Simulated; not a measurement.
Single-point calculation, with input and output: LiH

LiH (Fm-3m, 2 atoms in the cell), computed with DFT, RPBE, plane waves, norm-conserving potentials, no spin polarisation.

Figures and captions count atoms from 1; the log counts them from 0 in places.

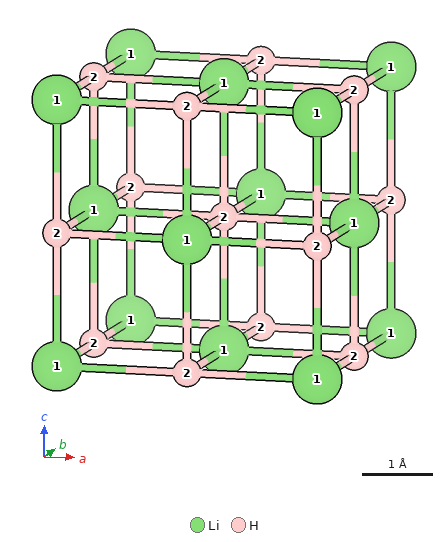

Fig. 1: The input geometry (ball-and-stick view of the cell 4 times as large as that of the calculation, set on its symmetry axes, seen slightly off an axis; atoms are numbered from 1 in the order of the input). Near neighbours in the crystal (not all of them lie inside the picture): Li has 6 H at 1.94 Å; H has 6 Li at 1.94 Å.

### Input
```yaml
crystal:
  lattice:
    - [0.0, 1.9411, 1.9411]
    - [1.9411, 0.0, 1.9411]
    - [1.9411, 1.9411, 0.0]
  atoms:
    - { symbol: Li, position: [0.0, 0.0, 0.0] }
    - { symbol: H, position: [0.5, 0.5, 0.5] }
basis:
  ecutwfc: 420
kpoints:
  mp_grid: { grid: [10, 10, 10] }
hamiltonian:
  xc: rpbe
  pseudopotentials: { kind: nc }
scf:
  occupations: { method: gaussian, width: 0.02 }
output:
  forces: true
  eigenvalues: true
  stress: true
```

Run on 1 thread of an Arm (aarch64) CPU, shared host.

Launch command:
```bash
dft run input.yaml --threads 1 --pin off --max-ram 1228MiB --backend cpu --events-out ev --progress --plain --runs-dir out
```

### Output
```
Warning: basis.ecutwfc = 420 eV is below the records' recommended 1034.032677 eV, and the density's cutoff is lower with it unless basis.ecutrho_ratio is high enough to keep the records' density cutoff: compare with a run at a higher cutoff
Engine: dft, aarch64-unknown-linux-gnu
Pseudopotentials: kind: nc
Pseudopotential: Li, nc, valence charge 3, recommended cutoff 1034.032677 eV (normal), Li.nc.paw
Pseudopotential: H, nc, valence charge 1, recommended cutoff 979.609905 eV (normal), H.nc.paw
Functional definition: RPBE
  parameter kappa = 0.804
  parameter beta = 0.06672455060314922
  exchange = rpbe_x(kappa = kappa, mu = beta*pi^2/3)
  correlation = pbe_c(beta = beta)
Crystal: 2 atoms, lattice volume = 14.628 Å³
Basis set: ecut = 420 eV, 283 PW (Γ), exchange–correlation on 40×40×40 points (8 copies of the dense FFT grid, shifted against one another)
Bands: 6, of which v1, the nominal top of the filled ones, is band 2 counted from 1 (1 counted from 0)
Symmetry: 48 space group operations
Space group: Fm-3m (ITA 225), of the structure as read, at distance tolerance 2.4e-5 Å
k-points: 47 of 1000
Non-local potential: Li, projectors of the file, l = 0: 2, l = 1: 2
Non-local potential: H, projectors of the file, l = 0: 2, l = 1: 1
Initial density: superposition of atomic densities (chi_scale 0.1, normalization cell, long waves kept (reshape's long-wave potential 0.00 eV rms))
Initial wavefunctions: pseudopotential atomic-orbital guess
Functional: x = rpbe, c = pbe(β = 0.06672455060314922)
SCF iter   1: F=—  HF=-210.080578 eV  |F-HF|=—  |Δ(HF+E_count)|=         —  Δρ=1.48e-1  dr2=8.27e-1  ethr=3.10e-3  ⟨swp⟩=4.5  Hψ=2331  notcnv=0
preconditioner: auto → none  [insulator: Δε(μ)=3.676 eV  Ē_g=15.554 eV  σ=0.020 eV  W_gap=1.00  n_scr=0 (ndim 8)  ℏωp=13.7 eV  f_vac=0.000  D(μ)=0.00/eV (n_scr^D=0)  ε∞_Penn≈1.8]
SCF iter   2: F=—  HF=-209.864641 eV  |F-HF|=—  |Δ(HF+E_count)|=   2.16e-1  Δρ=6.53e-2  dr2=1.12e-1  ethr=3.10e-3  ⟨swp⟩=2.3  Hψ=868  notcnv=0
SCF iter   3: F=—  HF=-209.845882 eV  |F-HF|=—  |Δ(HF+E_count)|=   1.88e-2  Δρ=8.37e-3  dr2=8.38e-4  ethr=2.80e-3  ⟨swp⟩=2.7  Hψ=501  notcnv=0
SCF iter   4: F=—  HF=-209.846534 eV  |F-HF|=—  |Δ(HF+E_count)|=   6.52e-4  Δρ=3.41e-4  dr2=5.36e-6  ethr=2.09e-5  ⟨swp⟩=2.8  Hψ=545  notcnv=0
SCF iter   5: F=—  HF=-209.846778 eV  |F-HF|=—  |Δ(HF+E_count)|=   2.45e-4  Δρ=3.56e-5  dr2=7.11e-8  ethr=2.50e-9  ⟨swp⟩=6.6  Hψ=1617  notcnv=0
SCF iter   6: F=-209.846779 eV  HF=-209.846779 eV  |F-HF|=1.59e-9  |Δ(HF+E_count)|=   1.92e-7  Δρ=3.00e-6  dr2=7.42e-10  ethr=1.78e-9  ⟨swp⟩=2.0  Hψ=838  notcnv=0
SCF 1 converged in 6 iterations: F = -209.846779 eV  dr2 = 7.42e-10
SCF converged after 6 iterations
Free energy (F): -209.846779 eV
Harris-Foulkes:  -209.846779 eV  (|F-HF|=1.59e-9)
Internal energy: -209.846779 eV  (E = F + TS)
E sigma→0 (E₀):  -209.846779 eV
Fermi energy:    2.705722 eV
--- Per-component energies (eV) ---
  E_band       = -87.642128
  E_kinetic    = 153.355578
  E_local      = -120.825391  (includes V_loc(G=0)·N_el)
  E_nonlocal   = -129.903629
  E_hartree    = 40.724530
  E_xc         = -56.042325
  E_vxc        = -71.717772  (∫ρ·V_xc dr)
  E_ewald      = -97.155542
  E_smearing   = -0.000000  (= −TS)
  E_closure    = 0.000000  (closes the sum)
  Σ components = -209.846779   (vs F -209.846779, Δ=0.00e0)
--- Forces (eV/Å), atoms counted from 1 ---
  atom   1  Li    -0.00000000     0.00000000     0.00000000
  atom   2  H      0.00000000    -0.00000000    -0.00000000
  max |Σ_I F_I| component: 8.26e-31 eV/Å
--- Stress (GPa, compression-positive) ---
        4.490461       0.000000      -0.000000
        0.000000       4.490461      -0.000000
        0.000000       0.000000       4.490461
  P = ⅓ Tr σ = 4.4905 GPa (44.905 kbar)
--- Band table (eV; the first three rows and the last of 47) ---
  k-point 0: bands = ["-42.5635", "-4.4139", "18.8245", "20.0901", "20.0901", "20.0901"]
  k-point 1: bands = ["-42.7892", "-4.2719", "16.9629", "19.2499", "19.6694", "19.6694"]
  k-point 2: bands = ["-42.7797", "-3.7585", "13.3654", "17.9468", "18.9984", "18.9984"]
  k-point 46: bands = ["-42.4246", "0.9873", "5.7277", "7.6643", "14.0149", "20.0231"]
```

### Results in brief

| quantity | value |
| --- | --- |
| outcome | converged |
| space group (tolerance 0.01 Å) | Fm-3m (225) |
| electrons treated | 4 |
| free energy | −209.8468 eV |
| Fermi energy | 2.706 eV |
| gap on the k-point mesh | 2.92 eV |
| pressure | 4.49 GPa |
| largest force (length of the vector) | under 0.001 eV/Å |
| wall time | 0.68 s |
| peak memory | 0.19 GiB |

### Notes

Settings chosen away from the usual ones: hamiltonian.xc set to rpbe (from lda); hamiltonian.pseudopotentials set to {"kind": "nc"}. These settings are looser than, or depart from, a standard set-up, so the numbers are not reference values for this system. Warnings of the run: the cutoff is below the recommended one.
